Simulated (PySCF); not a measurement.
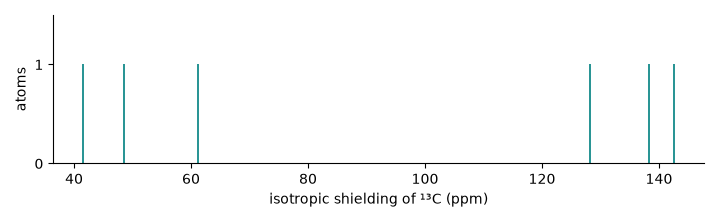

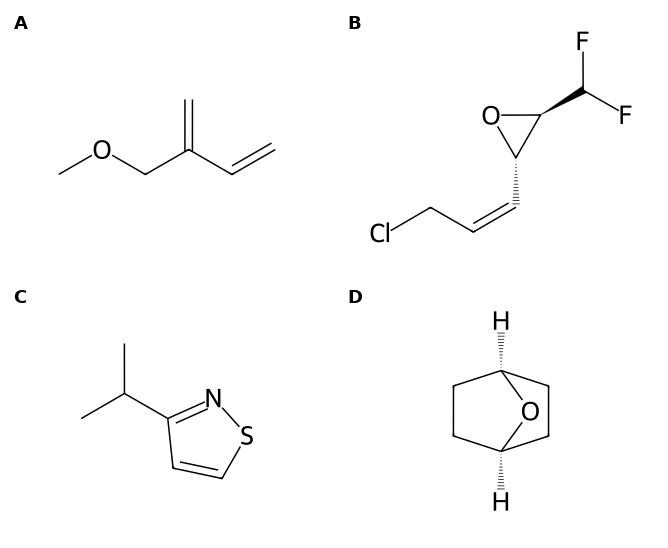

The sticks are computed shieldings of one of the molecules, for one fixed geometry (GFN2-xTB) with near-equal lines merged to their mean. Low shielding means a high chemical shift. Method: GIAO PBE0/pcSseg-1 NMR shielding, non-relativistic, gas phase (PySCF 2.14.0).

### Match the spectrum to a structure.

B, `FC(F)[C@@H]1O[C@H]1/C=C\CCl`. Its 6 C atoms give lines at 41.5, 48.5, 61.2, 128.3, 138.2, 142.6 ppm.

Cost: 4 timed runs behind this (PBE0/pcSseg-1 NMR shielding; inputs of 17 atoms) took 20 to 38 s of wall time each, on one thread (processor not recorded).
